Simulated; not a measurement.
Geometry relaxation, with input and output: AlN2H7F2 (part 3 of 3)

AlN2H7F2; RKS r2SCAN-D4/6-31G*. The run did not end well. The input holds or restrains some coordinates. It belongs to a series of runs on one base structure; here: pulled along the bonds that form and break, towards end A.

Geometry of the input (Å):
```
Al -0.1970  -0.0461  -0.1665
H  1.0492  -1.6136  -0.1726
N  -1.6236  -0.5797  -1.0576
N  0.8082  1.3770  -0.5013
H  0.2898  -0.0726  1.9031
F  -0.9019  -0.0452  1.8244
H  1.2346  -1.0140  0.5804
F  1.4090  -0.3209  1.5593
H  -2.3280  -1.2322  -0.7461
H  -1.8765  -0.2498  -1.9761
H  0.6838  1.9199  -1.3419
H  1.4524  1.8773  0.0947
```

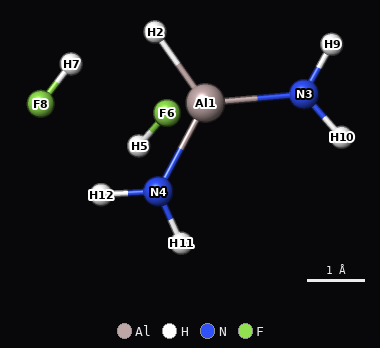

**Figure 1.** The geometry at step 19 of the log (ball-and-stick view, seen at a tilt; atoms are numbered from 1 in the order of the input).

Trajectory as extended XYZ, continued
```
12
Properties=species:S:1:pos:R:3:forces:R:3 step=12 energy=-15120.51710
Al   -0.1342   -0.3608   -0.7132   -0.4601   0.6253  -0.0796
H     0.6300   -1.5858   -0.1583    0.4585  -0.5943   0.3621
N    -1.6990   -0.5869   -1.5241   -0.0074   0.0028  -0.0004
N     0.7072    1.2029   -0.6461   -0.0342   0.0223  -0.0010
H     0.0419    0.2672    2.3749    1.2149   0.2760   0.0174
F    -0.8267   -0.0134    2.2605   -0.9031  -0.3326  -0.3273
H     1.7744   -0.8601    1.1979   -0.4289  -0.8830  -0.7470
F     2.0734   -0.1927    1.7619    0.1192   0.8851   0.7456
H    -2.2177   -1.4563   -1.5148    0.0192   0.0236  -0.0142
H    -2.2764    0.1577   -1.8944   -0.0046  -0.0298   0.0085
H     0.3496    2.0830   -0.9950    0.0315   0.0126   0.0172
H     1.5775    1.3453   -0.1496   -0.0050  -0.0079   0.0187
12
Properties=species:S:1:pos:R:3:forces:R:3 step=13 energy=-15120.52381
Al   -0.1413   -0.3685   -0.7131   -0.4560   0.6511  -0.0768
H     0.6256   -1.5939   -0.1650    0.4566  -0.6113   0.3530
N    -1.7009   -0.5956   -1.5325   -0.0066   0.0010  -0.0036
N     0.6898    1.1992   -0.6045   -0.0493   0.0028   0.0084
H     0.0626    0.3365    2.3059    1.2076   0.3036  -0.0450
F    -0.8045    0.0323    2.2603   -0.9078  -0.3729  -0.2560
H     1.7707   -0.8885    1.2013   -0.4638  -0.9259  -0.7406
F     2.0869   -0.2052    1.7348    0.1689   0.9451   0.7385
H    -2.2009   -1.4754   -1.5550    0.0126   0.0171  -0.0081
H    -2.2905    0.1473   -1.8861   -0.0020  -0.0208   0.0018
H     0.3433    2.0872   -0.9436    0.0189   0.0133   0.0099
H     1.5592    1.3245   -0.1026    0.0208  -0.0031   0.0186
12
Properties=species:S:1:pos:R:3:forces:R:3 step=14 energy=-15120.54129 accepted=F
Al   -0.1480   -0.3726   -0.7085   -0.4331   0.6113  -0.0710
H     0.6213   -1.5999   -0.1668    0.4400  -0.6078   0.3245
N    -1.7014   -0.6012   -1.5380    0.0126   0.0134   0.0003
N     0.6695    1.2002   -0.5596   -0.0521  -0.0006   0.0620
H     0.0737    0.4337    2.2006    0.4699   0.0739  -0.0924
F    -0.7648    0.0310    2.2746   -0.1876  -0.1426  -0.2108
H     1.7595   -0.9259    1.2206   -0.4820  -0.9097  -0.6546
F     2.0931   -0.2182    1.7106    0.2139   0.9583   0.6510
H    -2.1876   -1.4872   -1.5824   -0.0005  -0.0145  -0.0012
H    -2.2982    0.1377   -1.8858   -0.0133   0.0095  -0.0108
H     0.3357    2.0931   -0.8976    0.0062   0.0173   0.0028
H     1.5471    1.3095   -0.0679    0.0259  -0.0086   0.0000
12
Properties=species:S:1:pos:R:3:forces:R:3 step=15 energy=-15120.53092
Al   -0.1455   -0.3792   -0.7133   -0.4515   0.6729  -0.0813
H     0.6231   -1.6060   -0.1711    0.4520  -0.6072   0.3531
N    -1.7006   -0.5999   -1.5424    0.0000  -0.0037   0.0031
N     0.6734    1.1929   -0.5653   -0.0391  -0.0082   0.0169
H     0.0810    0.3830    2.2543    1.1160   0.3335  -0.0959
F    -0.7750    0.0425    2.2645   -0.8261  -0.3988  -0.1995
H     1.7393   -0.8830    1.2098   -0.4886  -0.9144  -0.6974
F     2.1023   -0.2053    1.7210    0.2084   0.9231   0.6889
H    -2.1974   -1.4811   -1.5776    0.0079   0.0127  -0.0081
H    -2.2915    0.1452   -1.8886   -0.0037  -0.0147  -0.0023
H     0.3350    2.0829   -0.9076    0.0129   0.0118   0.0138
H     1.5559    1.3081   -0.0838    0.0117  -0.0072   0.0087
12
Properties=species:S:1:pos:R:3:forces:R:3 step=16 energy=-15120.54119
Al   -0.1480   -0.3823   -0.7136   -0.4154   0.6443  -0.0260
H     0.6221   -1.6076   -0.1686    0.4345  -0.6174   0.3113
N    -1.7004   -0.6020   -1.5475    0.0047   0.0060  -0.0006
N     0.6599    1.1930   -0.5358   -0.0257   0.0288   0.0185
H     0.0786    0.4433    2.2128    0.9123   0.3018  -0.1542
F    -0.7485    0.0345    2.2708   -0.6466  -0.3787  -0.1573
H     1.7498   -0.9170    1.2206   -0.4659  -0.8542  -0.6039
F     2.0881   -0.2034    1.7010    0.2164   0.8909   0.6190
H    -2.1930   -1.4848   -1.5908    0.0018  -0.0011  -0.0056
H    -2.2934    0.1424   -1.8910   -0.0066  -0.0054  -0.0075
H     0.3294    2.0842   -0.8826    0.0073   0.0098   0.0058
H     1.5555    1.2998   -0.0755   -0.0167  -0.0247   0.0004
12
Properties=species:S:1:pos:R:3:forces:R:3 step=17 energy=-15120.54981
Al   -0.1483   -0.3890   -0.7164   -0.4344   0.6435  -0.0160
H     0.6295   -1.6165   -0.1888    0.4250  -0.6144   0.3021
N    -1.6982   -0.6101   -1.5550    0.0124   0.0122  -0.0003
N     0.6295    1.1959   -0.4772   -0.0238   0.0099   0.0160
H     0.0993    0.5117    2.1260    0.9782   0.4267  -0.2549
F    -0.6953    0.0666    2.2720   -0.7473  -0.5060  -0.0582
H     1.7117   -0.9406    1.2437   -0.5321  -0.9052  -0.5874
F     2.0955   -0.2298    1.6900    0.3192   0.9476   0.5935
H    -2.1841   -1.4962   -1.6084    0.0072  -0.0003  -0.0067
H    -2.2945    0.1324   -1.8971   -0.0062  -0.0027  -0.0045
H     0.3102    2.0870   -0.8351    0.0005   0.0064   0.0200
H     1.5447    1.2885   -0.0538    0.0012  -0.0177  -0.0034
12
Properties=species:S:1:pos:R:3:forces:R:3 step=18 energy=-15120.57832
Al   -0.1495   -0.3969   -0.7082   -0.4472   0.5705  -0.0334
H     0.6318   -1.6282   -0.1948    0.4094  -0.6008   0.2660
N    -1.6951   -0.6124   -1.5561    0.0153   0.0263   0.0062
N     0.6081    1.1926   -0.4170    0.0446   0.0209   0.1131
H     0.0874    0.5913    1.9836    0.1346   0.0047  -0.1026
F    -0.6239    0.0592    2.2934    0.0504  -0.0472  -0.2526
H     1.6804   -0.9543    1.2657   -0.5608  -0.9040  -0.4957
F     2.0839   -0.2348    1.6784    0.4316   0.9376   0.5118
H    -2.1750   -1.5009   -1.6258    0.0099   0.0050   0.0007
H    -2.2919    0.1303   -1.8970   -0.0030  -0.0046  -0.0049
H     0.2919    2.0868   -0.7711   -0.0051   0.0082   0.0161
H     1.5519    1.2673   -0.0512   -0.0798  -0.0166  -0.0247
12
Properties=species:S:1:pos:R:3:forces:R:3 step=19 energy=-15120.58536
Al   -0.1444   -0.4104   -0.7063   -0.4321   0.6193  -0.0166
H     0.6325   -1.6451   -0.1959    0.3884  -0.6065   0.2508
N    -1.6878   -0.6138   -1.5602    0.0093   0.0203   0.0036
N     0.5967    1.1825   -0.3722   -0.0214   0.0314   0.0605
H     0.0859    0.6130    1.9303    0.4450   0.3149  -0.3154
F    -0.5873    0.0786    2.2935   -0.2876  -0.3429  -0.0541
H     1.6467   -0.9498    1.2783   -0.6668  -1.0553  -0.4743
F     2.0792   -0.2150    1.6221    0.6179   1.0470   0.5534
H    -2.1729   -1.4994   -1.6300    0.0068   0.0001  -0.0074
H    -2.2800    0.1324   -1.9017    0.0003  -0.0046  -0.0025
H     0.2832    2.0767   -0.7305   -0.0076  -0.0112   0.0182
H     1.5482    1.2504   -0.0276   -0.0521  -0.0124  -0.0163
12
Properties=species:S:1:pos:R:3:forces:R:3 step=20 energy=-15120.62882
Al   -0.1414   -0.4363   -0.7386   -0.4636   0.7433   0.1188
H     0.6323   -1.6663   -0.2131    0.3708  -0.5819   0.2149
N    -1.6814   -0.6283   -1.5989    0.0155   0.0138  -0.0041
N     0.5281    1.1688   -0.2733   -0.0020  -0.0922  -0.0149
H     0.1879    0.6963    1.7877    0.5127   0.6227  -0.6714
F    -0.4319    0.1890    2.2586   -0.5714  -0.6916   0.3718
H     1.5147   -0.9389    1.3400    0.0966   0.0848   0.1373
F     2.1371   -0.2867    1.6242   -0.0823  -0.0872  -0.0986
H    -2.1598   -1.5162   -1.6849    0.0096  -0.0033  -0.0305
H    -2.2821    0.1207   -1.9196    0.0134  -0.0113  -0.0052
H     0.2077    2.0644   -0.6252    0.0085  -0.0178   0.0480
H     1.4889    1.2335    0.0429    0.0923   0.0207  -0.0663
12
Properties=species:S:1:pos:R:3:forces:R:3 step=21 energy=-15120.63378 accepted=F
Al   -0.1644   -0.4034   -0.6810   -0.3087   0.3793  -0.2154
H     0.6290   -1.6196   -0.1523    0.2475  -0.5889   0.1683
N    -1.6795   -0.6174   -1.5810   -0.0205   0.0565   0.0275
N     0.5369    1.2056   -0.2968   -0.0734  -0.0907   0.2473
H     0.1172    0.6155    1.6295   -0.2518   0.0531   0.5342
F    -0.3227    0.1308    2.3437    0.2117   0.1830  -0.9114
H     1.4806   -0.9966    1.4600    0.1587   0.2667   0.1749
F     2.1051   -0.2988    1.5925    0.0589  -0.2452  -0.1240
H    -2.1357   -1.5143   -1.6999    0.0212   0.0357   0.0196
H    -2.2705    0.1219   -1.9419    0.0219  -0.0355   0.0023
H     0.1866    2.0963   -0.6308   -0.0085   0.0060   0.0636
H     1.5174    1.2800   -0.0422   -0.0570  -0.0201   0.0132
12
Properties=species:S:1:pos:R:3:forces:R:3 step=22 energy=-15120.65300
Al   -0.1629   -0.4398   -0.7161   -0.3729   0.5750   0.0498
H     0.6069   -1.6598   -0.1639    0.3207  -0.6011   0.1449
N    -1.6877   -0.6253   -1.5993   -0.0020  -0.0123  -0.0109
N     0.5301    1.1529   -0.2526   -0.0428   0.0510   0.0982
H     0.1774    0.7031    1.7089    0.5054   0.7470  -0.8269
F    -0.3401    0.1865    2.2849   -0.6346  -0.7431   0.4978
H     1.4764   -0.9050    1.3771   -0.6814  -0.6374  -0.0644
F     2.1244   -0.2841    1.5977    0.8709   0.5990   0.1565
H    -2.1301   -1.5220   -1.7574   -0.0125   0.0054   0.0082
H    -2.2879    0.1201   -1.9271    0.0021   0.0119  -0.0280
H     0.1807    2.0589   -0.5432    0.0069   0.0011  -0.0215
H     1.5127    1.2146   -0.0093    0.0403   0.0034  -0.0036
12
Properties=species:S:1:pos:R:3:forces:R:3 step=23 energy=-15120.67724
Al   -0.1670   -0.4490   -0.7046   -0.4031   0.5072   0.0137
H     0.5927   -1.6627   -0.1268    0.2563  -0.6047   0.1037
N    -1.6826   -0.6249   -1.6074   -0.0187   0.0167  -0.0387
N     0.5042    1.1443   -0.1945    0.1477   0.0117   0.0562
H     0.2011    0.6834    1.6531    0.4245   0.9605  -0.9831
F    -0.2712    0.1965    2.2934   -0.6153  -0.8686   0.6813
H     1.4066   -0.8471    1.4190   -0.5033  -0.4049   0.1571
F     2.1496   -0.2992    1.5235    0.7946   0.3155   0.0205
H    -2.1336   -1.5183   -1.7653    0.0080   0.0315   0.0075
H    -2.2540    0.1231   -1.9819    0.0368  -0.0375   0.0107
H     0.1515    2.0440   -0.4954   -0.0707   0.0933  -0.0274
H     1.5029    1.2099   -0.0132   -0.0567  -0.0207  -0.0014
12
Properties=species:S:1:pos:R:3:forces:R:3 step=24 energy=-15120.69120 accepted=F
Al   -0.1756   -0.4430   -0.6961   -0.2414   0.4518   0.1288
H     0.5839   -1.6363   -0.0769    0.1231  -0.6815  -0.0166
N    -1.6715   -0.6280   -1.6291   -0.0088   0.0276  -0.0254
N     0.4762    1.1593   -0.1746   -0.0132   0.3073  -0.0199
H     0.2141    0.7239    1.6280    0.3116   0.8324  -1.0267
F    -0.1732    0.2033    2.3057   -0.5635  -0.8364   0.7613
H     1.3870   -0.9312    1.5358    0.5874   0.7205   0.0607
F     2.1240   -0.3328    1.4095   -0.1438  -0.6856   0.1492
H    -2.1241   -1.5210   -1.7788   -0.0006  -0.0085  -0.0021
H    -2.2293    0.1138   -2.0330    0.0126   0.0000  -0.0035
H     0.1103    2.0593   -0.4752    0.0095  -0.0884  -0.0004
H     1.4781    1.2330   -0.0157   -0.0730  -0.0393  -0.0053
12
Properties=species:S:1:pos:R:3:forces:R:3 step=25 energy=-15120.68691
Al   -0.1785   -0.4498   -0.6890   -0.3677   0.5507  -0.0224
H     0.5651   -1.6599   -0.0883    0.2249  -0.6303   0.0851
N    -1.6720   -0.6270   -1.6292    0.0045   0.0145   0.0034
N     0.4845    1.1540   -0.1867    0.0612  -0.0102   0.0646
H     0.2186    0.6938    1.6524    0.3733   1.0090  -1.0565
F    -0.2021    0.1870    2.3135   -0.6217  -0.9067   0.7588
H     1.3881   -0.8497    1.4557   -0.6727  -0.4526   0.2363
F     2.1492   -0.3232    1.4792    1.0392   0.3893  -0.0483
H    -2.1300   -1.5177   -1.7792    0.0017   0.0094   0.0009
H    -2.2318    0.1203   -2.0202    0.0180  -0.0102  -0.0053
H     0.1244    2.0512   -0.4906   -0.0366   0.0388  -0.0201
H     1.4846    1.2211   -0.0179   -0.0240  -0.0018   0.0035
```

What the run reported

| quantity | value |
| --- | --- |
| outcome | not converged |
| hardware | 2 threads of Intel Xeon (Sapphire Rapids), 16 GiB of memory available, shared host |
| wall time | 52 s (CPU time 1.7 min) |
| peak memory | 0.2 GiB |

Diagnosis

The run did not converge: “geometry relaxation did not converge after 25 steps: max|allowed force component| = 1.06e0 eV/Å without the restraints, 3.55e-1 eV/Å with the forces of `relax.restrain` added, the figure compared with `relax.f_tol` (threshold 1.5e-1). Raise `relax.max_steps` over both its present limit and 25, loosen `relax.f_tol`, or start from a geometry closer to equilibrium …” Its last values aren't those of a finished run.
